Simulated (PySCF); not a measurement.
Excited-state calculation of C$_{5}$H$_{7}$PSi

The run: excited-state calculation of C$_{5}$H$_{7}$PSi, SMILES [SiH3]c1ccpcc1. Method and program: TDDFT BHandHLYP/def2-SVPD, vertical, gas phase, core orbitals frozen in the response (PySCF 2.14.0).

The geometry comes from this level: GFN2-xTB. It belongs to a series of runs on one base structure; here: BHandHLYP/def2-SVPD; 1 states; damp 0.3; conv 1e-06.

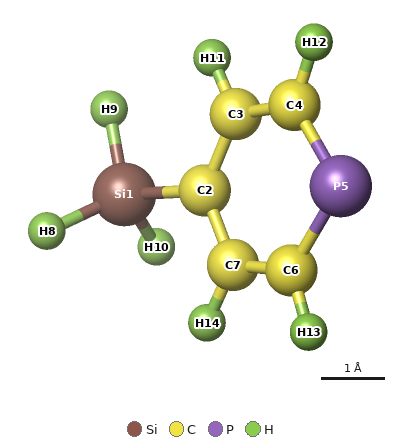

**Figure 1.** The structure as given in the input (ball-and-stick view, seen at a tilt; atoms are numbered from 1 in the order of the input).

The input
```
{"job": {"kind": "uv", "xc": "BHandHLYP", "basis": "def2-SVPD", "nstates": 1, "ntriplets": 0, "tda": false, "scf": {"damp": 0.3, "conv": 1e-06}}, "charge": 0, "multiplicity": 1}
Si     2.230690    -0.174405     0.136315
C      0.353938    -0.016251     0.019701
C     -0.251766     1.236783    -0.040061
C     -1.609762     1.450540    -0.125463
P     -2.821422     0.210742    -0.173230
C     -1.800700    -1.190069    -0.088050
C     -0.426654    -1.171178    -0.006977
H      2.731605    -0.860146    -1.058201
H      2.808344     1.166857     0.230147
H      2.570092    -0.958717     1.326723
H      0.394223     2.106839    -0.017421
H     -1.966617     2.473250    -0.165929
H     -2.301980    -2.151071    -0.100250
H      0.089332    -2.123646     0.040530
```

The first line tells a small driver script what to run in PySCF; the rest is the geometry in Å.

Hardware: 1 CPU thread, shared host.

Command:
```bash
OMP_NUM_THREADS=1 python <driver script> task.json out
```

What the program printed
```
damping 0.30 in the first 6 cycles
final grid: 117496 points
cycle   1  E = -825.0860310042  dE =  1.097e+00  |g| = 2.659e-01  |ddm| = 7.842e+00
cycle   2  E = -825.1076851146  dE = -2.165e-02  |g| = 1.067e-01  |ddm| = 1.171e+00
cycle   3  E = -825.1114508355  dE = -3.766e-03  |g| = 5.348e-02  |ddm| = 3.438e-01
cycle   4  E = -825.1122277545  dE = -7.769e-04  |g| = 2.649e-02  |ddm| = 2.464e-01
cycle   5  E = -825.1124145008  dE = -1.867e-04  |g| = 1.614e-02  |ddm| = 9.479e-02
cycle   6  E = -825.1123744509  dE =  4.005e-05  |g| = 2.002e-02  |ddm| = 1.023e-01
cycle   7  E = -825.1122571586  dE =  1.173e-04  |g| = 2.792e-02  |ddm| = 1.168e-01
cycle   8  E = -825.1125019437  dE = -2.448e-04  |g| = 1.110e-03  |ddm| = 6.912e-02
cycle   9  E = -825.1125022634  dE = -3.197e-07  |g| = 1.666e-04  |ddm| = 3.146e-03
converged SCF energy = -825.1125022634

Static polarisability (au): isotropic 107.558, principal 70.583 106.334 145.756

Singlet excitations
state   eV       nm        f      main configurations
  1   4.9557    250.2   0.01237   H-1->L 0.47, H->L+1 0.46
```

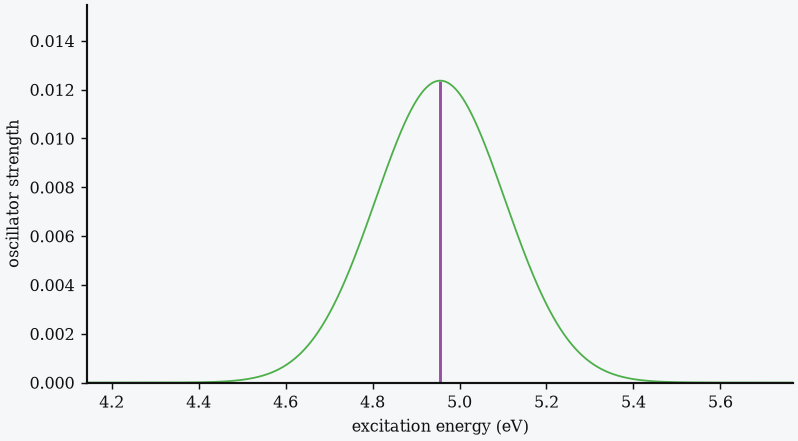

**Figure 2.** Computed excitations as sticks (degenerate states added up, dark ones marked on the axis), with a Gaussian envelope of 0.35 eV full width at half maximum, scaled to the tallest. Of the 1 states the lowest lies at 4.96 eV (f = 0.012); the strongest line is at 4.96 eV, or 250 nm (f = 0.012).

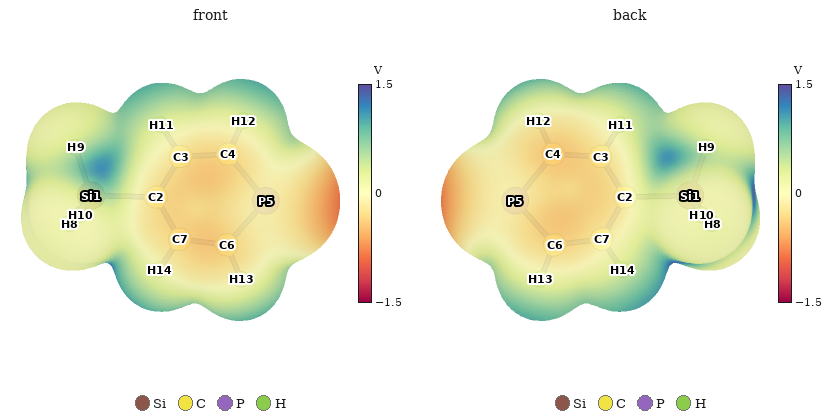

**Figure 3.** The molecular electrostatic potential painted on the density surface at 0.002 e/bohr³, seen at a tilt and from behind; red is negative and blue positive. Its dipole moment is 1.04 D.

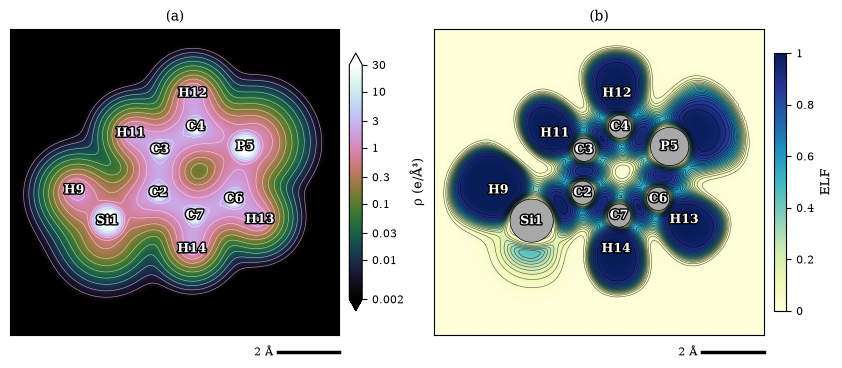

**Figure 4.** (a) total electron density; (b) electron localisation function on the plane of atoms C7, C6 and H13. Grey discs, where drawn, cover atomic cores. The section cuts through Si, C, P and H sites. C–P (1.73 Å): ρ at the midpoint is about 1.3 e/Å³; the ELF peaks at about 0.95 between the atoms (a shared electron pair).

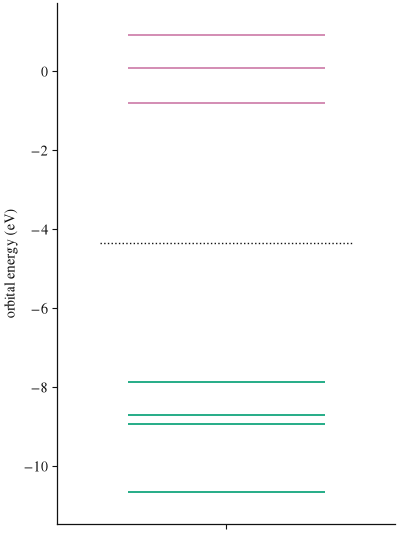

**Figure 5.** Orbital energies near the frontier; the dotted line parts filled from empty levels, and levels within 0.02 eV of each other stand side by side. Highest filled −7.88 eV, lowest empty −0.79 eV, 7.09 eV apart.

Results in brief

```tsv
quantity	value
outcome	converged
total energy	−825.112502 hartree
HOMO	−7.88 eV
LUMO	−0.79 eV
dipole moment	1.04 D
mean polarisability	107.56 a.u.
lowest excitation	4.96 eV
wall time	29 s
peak memory	0.84 GiB
```

Settings chosen away from the usual ones: BHandHLYP/def2-SVPD; 1 states; damp 0.3; conv 1e-06.

Hardware: one thread of Arm Neoverse V1. The machine was shared with other jobs.
